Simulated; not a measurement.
# How the atoms sit in AlGaN₂

AlGaN₂ (space group P3m1, No. 156); a = 3.147 Å and c = 10.184 Å. Cell and atoms were relaxed with PBEsol.

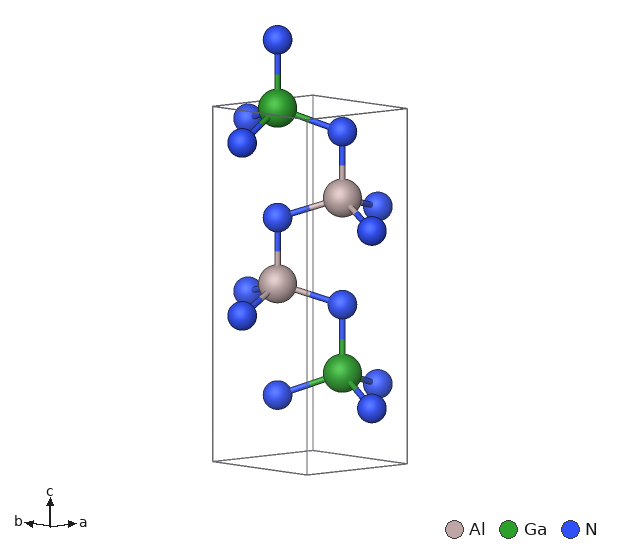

The frame is the conventional cell. Atoms beyond the cell are drawn where they complete the neighbours of those inside.

Each Al has four N neighbours, 1.90–1.91 Å away, at the corners of a tetrahedron. Around each Ga lie four N, at the corners of a tetrahedron, 1.93–1.96 Å away. The AlN₄ tetrahedra share corners with one another. The GaN₄ tetrahedra share corners with one another. The bonds link all atoms into one three-dimensional net.

With 2 formula units in a cell of 87.4 Å³ the density is 4.74 g/cm³. This arrangement was built for the calculation; it isn't taken from a measured crystal.

Cost of the run (cell relaxation, PBEsol, AlGaN2, 8 atoms, k-mesh 9×9×3, cutoff 420 eV): 12 s of wall time on 8 threads of Arm Neoverse V1, shared host.
